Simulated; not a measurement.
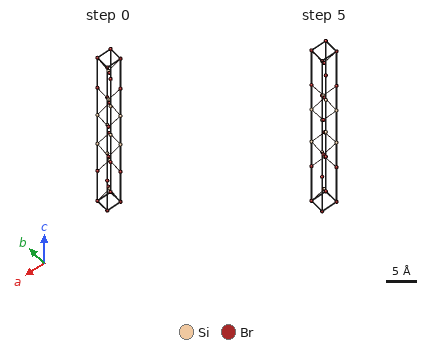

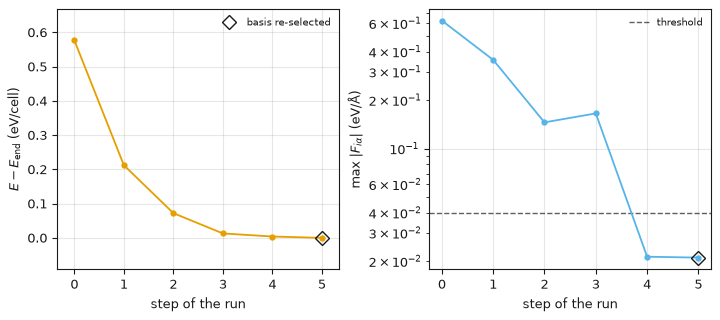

First and last geometry of a relaxation of crystalline Si$_{2}$Br$_{3}$ (built on the tetradymite_166 type) (coarse preliminary run), with the history of the run. The picture is a ball-and-stick view of the conventional cell (3 times the calculation's cell), seen from a free direction. Lengths and directions refer to the drawn axes.

Case: tetradymite type (R-3m, No. 166).

Computed with DFT PBE, scalar-relativistic, plane waves, PAW. Set-up: plane-wave cutoff 420 eV; k-point mesh 6 × 6 × 6; occupations gaussian; smearing width 0.1 eV; no spin polarisation; cell and atoms relaxed; force threshold 0.04 eV/Å; at most 70 steps.

Read the history and describe the run.

Answer. It converged. The largest moves relative to the cell, 0.58 Å, are those of Br atoms. Largest moves by element: Br 0.58 Å, Si 0.19 Å. Cell: a = b 3.915 → 4.243 Å (+8.4 %), c 27.220 → 28.616 Å (+5.1 %). Volume +23.5 %. Some distances before and after: Br–Br 3.247 → 4.362 Å, Br–Si 2.899 → 2.989 Å, Br–Si 2.744 → 2.751 Å. Among the angles between lasting bonds that change: Si–Br–Si 91.0° → 100.9°, Br–Si–Br 91.0° → 100.9°. The space group stays R-3m (No. 166). After 4 accepted moves (5 points after the start) the energy has fallen by 0.577 eV per cell of the calculation. The largest force component goes from 0.62 to 0.021 eV/Å. Pressure: 4.33 GPa at the start and 0.18 GPa at the end. At 1 point the geometry stayed and the basis and grid were re-selected for the new cell (energy shift of 4.0 meV per cell of the calculation at most each time). Cost: 15 s on 1 thread of Intel(R) Xeon(R) 6975P-C (Granite Rapids), with other jobs on the host, peak memory 0.44 GiB.

Limits of the set-up: an odd number of electrons was run without spin polarisation, which fails if the electron would localise; without a dispersion correction the spacing of layers or molecules that only dispersion holds together is unreliable.
